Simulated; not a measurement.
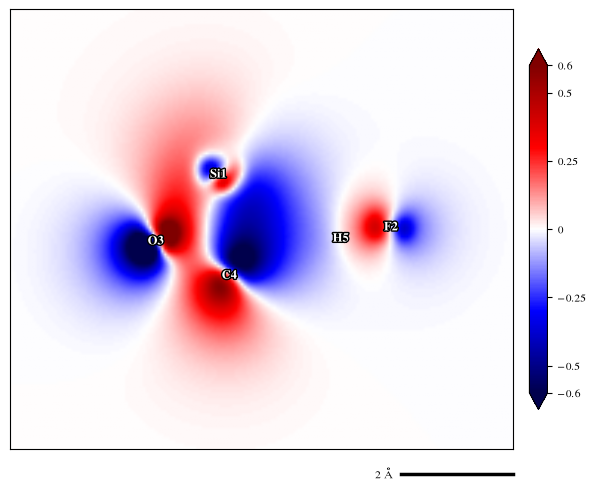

The picture shows: CH$_{4}$OSi···HF. The HOMO on the plane of atoms O3, Si1 and C4 (values in Å⁻³ᐟ²; the overall sign is arbitrary).

The product side of a reaction path; geometry: PBE0-D4/def2-TZVP.

The calculation used RKS PBE0-D4/def2-TZVPP.

```xyz
9

Si   -0.8286   -0.7046    0.1867
F     0.0361    2.3401    0.8489
O     0.2370   -1.5898   -0.7187
C     0.7950   -0.2490   -0.5224
H     0.2122    1.5144    0.4472
H    -0.9609   -1.0666    1.6109
H    -2.0856   -0.2943   -0.4679
H     1.7092   -0.2580    0.0691
H     0.8854    0.3078   -1.4538
```

**Where does this orbital lie, and at what energy?**

Its weight (Hirshfeld) is mainly on C4 (about 30 %), O3 (about 30 %) and Si1 (about 25 %). Its energy is −8.34 eV.

Timing: the PBE0-D4/def2-TZVPP run behind this (9 atoms in its input) took 1.5 s (wall time) on 4 threads of Arm Neoverse V1. The host was shared, so the time is rough. The program was a development build.
